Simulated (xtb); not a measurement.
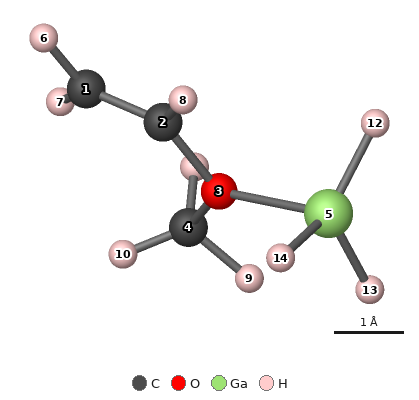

Fig. 1: The input geometry (ball-and-stick view, seen at a tilt; atoms are numbered from 1 in the order of the input). Sticks mark near contacts. Bond lengths as drawn: C–C 1.36 Å, C–H 0.99 to 1.17 Å, C–O 1.41 to 1.44 Å, Ga–H 1.48 to 1.56 Å and Ga–O 2.05 Å.

**Geometry relaxation, with input and output: C$_{3}$H$_{9}$GaO (part 1 of 3)**

System: C$_{3}$H$_{9}$GaO.
Method: GFN1-xTB (xtb 6.7.1).

## The input (start.xyz)
```
14

C     -1.53526     0.54783     1.34924
C     -0.93793    -0.30338     0.46922
O      0.29980     0.05197    -0.16849
C      0.81990     1.34141     0.08367
Ga     0.84064    -1.56749    -1.30653
H     -2.54319     0.21038     1.74911
H     -1.24475     1.42301     1.70374
H     -1.32283    -1.18844     0.24615
H      1.79048     1.26013    -0.56237
H      0.15655     2.09239    -0.13793
H      1.08523     1.28877     1.16408
H      0.99638    -2.66780    -0.33471
H      2.05570    -0.90660    -1.89768
H     -0.27896    -1.58924    -2.39092
```

## File input.inp
```
$chrg 0
$spin 0
$end
```

Launched with:
```bash
xtb start.xyz --gfn 1 -o loose -I input.inp -P 1 > out.txt
```

## The program's output
```
* xtb version 6.7.1
   ID    Z sym.   atoms
    1    6 C      1, 2, 4
    2    8 O      3
    3   31 Ga     5
    4    1 H      6-14

           -------------------------------------------------
          |                Calculation Setup                |
           -------------------------------------------------

          program call               : xtb start.xyz --gfn 1 -o loose -I input.inp -P 1
          coordinate file            : start.xyz
          omp threads                :                     1

           -------------------------------------------------
          |                 G F N 1 - x T B                 |
           -------------------------------------------------

      * Hamiltonian:
        H0-scaling (s, p, d)           1.850000    2.250000    2.000000
        zeta-weighting                 0.000000
      * Dispersion:
        s8                             2.400000
        a1                             0.630000
        a2                             5.000000
        s9                             0.000000
      * Repulsion:
        kExp                           1.500000
        rExp                           1.000000
      * Coulomb:
        alpha                          2.000000
        third order                    atomic
        anisotropic                    false
      * Halogen bond correction:
        rad-scale                      1.300000
        damping                        0.440000

          ...................................................
          :                      SETUP                      :
          :.................................................:
          :  # basis functions                  44          :
          :  # atomic orbitals                  43          :
          :  # shells                           29          :
          :  # electrons                        30          :
          :  # halogen bonds                     0          :
          :  max. iterations                   250          :
          :  Hamiltonian                  GFN1-xTB          :
          :  restarted?                      false          :
          :  GBSA solvation                  false          :
          :  PC potential                    false          :
          :  electronic temp.          300.0000000     K    :
          :  accuracy                    1.0000000          :
          :  -> integral cutoff          0.2500000E+02      :
          :  -> integral neglect         0.1000000E-07      :
          :  -> SCF convergence          0.1000000E-05 Eh   :
          :  -> wf. convergence          0.2000000E-04 e    :
          :  Broyden damping             0.4000000          :
          :  net charge                          0          :
          :  unpaired electrons                  0          :
          ...................................................

 iter      E             dE          RMSdq      gap      omega  full diag
   1    -17.2760557 -0.172761E+02  0.715E+00    5.14       0.0  T
   2    -17.3641176 -0.880619E-01  0.417E+00    4.83       1.0  T
   3    -17.3640476  0.700288E-04  0.156E+00    3.79       1.0  T
   4    -17.3701376 -0.608997E-02  0.313E-01    3.62       1.0  T
   5    -17.3709052 -0.767644E-03  0.680E-02    3.83       1.0  T
   6    -17.3709343 -0.290745E-04  0.187E-02    3.86       1.4  T
   7    -17.3709378 -0.352429E-05  0.491E-03    3.88       5.4  T
   8    -17.3709379 -0.141076E-06  0.805E-04    3.88      33.2  T
   9    -17.3709380 -0.509366E-08  0.265E-04    3.88     100.7  T
  10    -17.3709380 -0.284722E-09  0.423E-05    3.88     632.5  T
  11    -17.3709380 -0.874323E-11  0.426E-06    3.88    6280.5  T

   *** convergence criteria satisfied after 11 iterations ***

         #    Occupation            Energy/Eh            Energy/eV
      -------------------------------------------------------------
         1        2.0000           -0.8379995             -22.8031
       ...           ...                  ...                  ...
         9        2.0000           -0.5343980             -14.5417
        10        2.0000           -0.5275086             -14.3542
        11        2.0000           -0.5237140             -14.2510
        12        2.0000           -0.5093699             -13.8607
        13        2.0000           -0.4510114             -12.2726
        14        2.0000           -0.4254496             -11.5771
        15        2.0000           -0.4127453             -11.2314 (HOMO)
        16                         -0.2702143              -7.3529 (LUMO)
        17                         -0.1639067              -4.4601
        18                         -0.1452167              -3.9515
        19                         -0.1310147              -3.5651
        20                         -0.1124078              -3.0588
       ...                                ...                  ...
        43                          1.0262884              27.9267
      -------------------------------------------------------------
                  HL-Gap            0.1425311 Eh            3.8785 eV
             Fermi-level           -0.3414798 Eh           -9.2921 eV

 SCC (total)                   0 d,  0 h,  0 min,  0.037 sec
 SCC setup                      ...        0 min,  0.000 sec (  0.422%)
 Dispersion                     ...        0 min,  0.000 sec (  0.216%)
 classical contributions        ...        0 min,  0.000 sec (  0.088%)
 integral evaluation            ...        0 min,  0.007 sec ( 19.302%)
 iterations                     ...        0 min,  0.009 sec ( 23.934%)
 molecular gradient             ...        0 min,  0.020 sec ( 54.775%)
 printout                       ...        0 min,  0.000 sec (  1.198%)

         :::::::::::::::::::::::::::::::::::::::::::::::::::::
         ::                     SUMMARY                     ::
         :::::::::::::::::::::::::::::::::::::::::::::::::::::
         :: total energy             -17.163678356997 Eh    ::
         :: gradient norm              0.255604015762 Eh/a0 ::
         :: HOMO-LUMO gap              3.878467981114 eV    ::
         ::.................................................::
         :: SCC energy               -17.370937954879 Eh    ::
         :: -> electrostatic           0.036348065224 Eh    ::
         :: repulsion energy           0.211934501319 Eh    ::
         :: dispersion energy         -0.004674903437 Eh    ::
         :: halogen bond corr.         0.000000000000 Eh    ::
         :: add. restraining           0.000000000000 Eh    ::
         :: total charge              -0.000000000000 e     ::
         :::::::::::::::::::::::::::::::::::::::::::::::::::::

      -----------------------------------------------------------
     |                   =====================                   |
     |                        A N C O P T                        |
     |                   =====================                   |
     |               Approximate Normal Coordinate               |
     |                Rational Function Optimizer                |
      -----------------------------------------------------------
      -----------------------------------------------------------
     |                   =====================                   |
     |                        A N C O P T                        |
     |                   =====================                   |
     |               Approximate Normal Coordinate               |
     |                Rational Function Optimizer                |
      -----------------------------------------------------------

          ...................................................
          :                      SETUP                      :
          :.................................................:
          :   optimization level             loose          :
          :   max. optcycles                   200          :
          :   ANC micro-cycles                  20          :
          :   degrees of freedom                36          :
          :.................................................:
          :   RF solver                   davidson          :
          :   write xtbopt.log                true          :
          :   linear?                        false          :
          :   energy convergence         0.5000000E-04 Eh   :
          :   grad. convergence          0.4000000E-02 Eh/α :
          :   maxmium RF displ.          1.0000000          :
          :   Hlow (freq-cutoff)         0.1000000E-01      :
          :   Hmax (freq-cutoff)         5.0000000          :
          :   S6 in model hess.         20.0000000          :
          ...................................................

generating ANC from exact Hessian ...
Using Lindh-Hessian (1995)
 Shifting diagonal of input Hessian by    9.5256773898470485E-003
 Lowest  eigenvalues of input Hessian
    0.000000    0.000000    0.000000    0.000000    0.000000    0.000000
    0.010000    0.011706    0.012377    0.014264    0.015254    0.015773
    0.017073    0.019483    0.021403    0.026599    0.031926    0.039113
 Highest eigenvalues
    1.043568    1.196963    1.286510    1.460843    1.746714    1.970130

........................................................................
.............................. CYCLE    1 ..............................
........................................................................

 iter      E             dE          RMSdq      gap      omega  full diag
   1    -17.3709380 -0.173709E+02  0.238E-06    3.88       0.0  T
   2    -17.3709380 -0.177636E-13  0.643E-07    3.88   41595.1  T
   3    -17.3709380 -0.142109E-13  0.200E-07    3.88  100000.0  T
     SCC iter.                  ...        0 min,  0.003 sec
     gradient                   ...        0 min,  0.036 sec
 * total energy  :   -17.1636784 Eh     change       -0.9947598E-13 Eh
   gradient norm :     0.2556040 Eh/α   predicted     0.0000000E+00 (-100.00%)
   displ. norm   :     0.3489224 α      lambda       -0.5345409E-01
   maximum displ.:     0.1270412 α      in ANC's #10, #17, #14, ...

........................................................................
.............................. CYCLE    2 ..............................
........................................................................

 iter      E             dE          RMSdq      gap      omega  full diag
   1    -17.3837494 -0.173837E+02  0.158E-01    4.44       0.0  T
   2    -17.3839412 -0.191765E-03  0.728E-02    4.45       1.0  T
   3    -17.3839685 -0.273075E-04  0.356E-02    4.47       1.0  T
   4    -17.3839700 -0.152244E-05  0.875E-03    4.48       3.1  T
   5    -17.3839701 -0.102730E-06  0.891E-04    4.48      30.0  T
   6    -17.3839701 -0.275452E-08  0.263E-04    4.47     101.5  T
   7    -17.3839701 -0.387374E-09  0.340E-05    4.47     787.1  T
   8    -17.3839701 -0.544276E-11  0.765E-06    4.47    3492.2  T
     SCC iter.                  ...        0 min,  0.006 sec
     gradient                   ...        0 min,  0.032 sec
 * total energy  :   -17.1978345 Eh     change       -0.3415610E-01 Eh
   gradient norm :     0.0761393 Eh/α   predicted    -0.2998096E-01 ( -12.22%)
   displ. norm   :     0.2272479 α      lambda       -0.8960338E-02
   maximum displ.:     0.1182991 α      in ANC's #10, #18, #24, ...

........................................................................
.............................. CYCLE    3 ..............................
........................................................................

 iter      E             dE          RMSdq      gap      omega  full diag
   1    -17.3893013 -0.173893E+02  0.114E-01    4.72       0.0  T
   2    -17.3893841 -0.828034E-04  0.494E-02    4.75       1.0  T
   3    -17.3893944 -0.102648E-04  0.265E-02    4.76       1.0  T
   4    -17.3893952 -0.817284E-06  0.582E-03    4.77       4.6  T
   5    -17.3893952 -0.741546E-07  0.787E-04    4.77      33.9  T
   6    -17.3893952 -0.197363E-08  0.242E-04    4.77     110.6  T
   7    -17.3893952 -0.238163E-09  0.170E-05    4.77    1576.7  T
   8    -17.3893952 -0.186517E-11  0.339E-06    4.77    7874.1  T
     SCC iter.                  ...        0 min,  0.012 sec
     gradient                   ...        0 min,  0.033 sec
 * total energy  :   -17.2030598 Eh     change       -0.5225377E-02 Eh
   gradient norm :     0.0185351 Eh/α   predicted    -0.4711528E-02 (  -9.83%)
   displ. norm   :     0.1441805 α      lambda       -0.1039426E-02
   maximum displ.:     0.0824937 α      in ANC's #3, #6, #5, ...

........................................................................
.............................. CYCLE    4 ..............................
........................................................................

 iter      E             dE          RMSdq      gap      omega  full diag
   1    -17.3875684 -0.173876E+02  0.319E-02    4.79       0.0  T
   2    -17.3875739 -0.553891E-05  0.153E-02    4.81       1.7  T
   3    -17.3875746 -0.732143E-06  0.827E-03    4.81       3.2  T
   4    -17.3875747 -0.928621E-07  0.191E-03    4.82      14.0  T
   5    -17.3875747 -0.944464E-08  0.296E-04    4.82      90.4  T
   6    -17.3875747 -0.273179E-09  0.237E-05    4.82    1129.2  T
   7    -17.3875747 -0.239808E-11  0.415E-06    4.82    6443.6  T
     SCC iter.                  ...        0 min,  0.010 sec
     gradient                   ...        0 min,  0.032 sec
 * total energy  :   -17.2037707 Eh     change       -0.7109057E-03 Eh
   gradient norm :     0.0109017 Eh/α   predicted    -0.5305185E-03 ( -25.37%)
   displ. norm   :     0.1567665 α      lambda       -0.5671310E-03
   maximum displ.:     0.1135469 α      in ANC's #3, #6, #18, ...

........................................................................
.............................. CYCLE    5 ..............................
........................................................................

 iter      E             dE          RMSdq      gap      omega  full diag
   1    -17.3865997 -0.173866E+02  0.324E-02    4.83       0.0  T
   2    -17.3866034 -0.373963E-05  0.166E-02    4.85       1.6  T
   3    -17.3866038 -0.360778E-06  0.540E-03    4.86       4.9  T
   4    -17.3866038 -0.554465E-08  0.105E-03    4.86      25.5  T
   5    -17.3866038 -0.426451E-08  0.260E-04    4.86     102.9  T
   6    -17.3866038 -0.211777E-09  0.642E-05    4.86     416.1  T
   7    -17.3866038 -0.338396E-10  0.535E-06    4.86    4994.7  T
     SCC iter.                  ...        0 min,  0.012 sec
     gradient                   ...        0 min,  0.034 sec
 * total energy  :   -17.2041600 Eh     change       -0.3893033E-03 Eh
   gradient norm :     0.0090137 Eh/α   predicted    -0.2905345E-03 ( -25.37%)
   displ. norm   :     0.1526202 α      lambda       -0.3106373E-03
   maximum displ.:     0.1228566 α      in ANC's #3, #5, #6, ...

........................................................................
.............................. CYCLE    6 ..............................
........................................................................

 iter      E             dE          RMSdq      gap      omega  full diag
   1    -17.3872675 -0.173873E+02  0.245E-02    4.87       0.0  T
   2    -17.3872729 -0.535900E-05  0.109E-02    4.89       2.4  T
   3    -17.3872732 -0.315886E-06  0.536E-03    4.90       5.0  T
   4    -17.3872732 -0.776499E-07  0.209E-03    4.90      12.8  T
   5    -17.3872733 -0.153545E-08  0.500E-04    4.90      53.5  T
   6    -17.3872733 -0.960931E-09  0.119E-04    4.90     223.8  T
   7    -17.3872733 -0.455316E-10  0.706E-06    4.90    3785.5  T
     SCC iter.                  ...        0 min,  0.005 sec
     gradient                   ...        0 min,  0.013 sec
 * total energy  :   -17.2043522 Eh     change       -0.1921333E-03 Eh
   gradient norm :     0.0053497 Eh/α   predicted    -0.1589358E-03 ( -17.28%)
   displ. norm   :     0.0622805 α      lambda       -0.7859495E-04
   maximum displ.:     0.0497624 α      in ANC's #3, #18, #17, ...

........................................................................
.............................. CYCLE    7 ..............................
........................................................................

 iter      E             dE          RMSdq      gap      omega  full diag
   1    -17.3878423 -0.173878E+02  0.142E-02    4.90       0.0  T
   2    -17.3878441 -0.181481E-05  0.730E-03    4.90       3.7  T
   3    -17.3878443 -0.122805E-06  0.369E-03    4.91       7.2  T
   4    -17.3878443 -0.255028E-07  0.113E-03    4.91      23.6  T
   5    -17.3878443 -0.448797E-09  0.231E-04    4.91     115.5  T
   6    -17.3878443 -0.258403E-09  0.541E-05    4.91     493.8  T
   7    -17.3878443 -0.108606E-10  0.383E-06    4.91    6985.6  T
     SCC iter.                  ...        0 min,  0.004 sec
     gradient                   ...        0 min,  0.013 sec
 * total energy  :   -17.2043932 Eh     change       -0.4099239E-04 Eh
   gradient norm :     0.0015719 Eh/α   predicted    -0.3944784E-04 (  -3.77%)
   displ. norm   :     0.0288410 α      lambda       -0.1008601E-04
   maximum displ.:     0.0144389 α      in ANC's #5, #3, #6, ...

   *** GEOMETRY OPTIMIZATION CONVERGED AFTER 7 ITERATIONS ***
```

Run time: the xtb run behind this (14 atoms in its input) took 0.55 s of wall time on one thread of Intel Xeon at 2.5 GHz (Skylake/Cascade Lake). The host was shared with other jobs, which can slow a run.
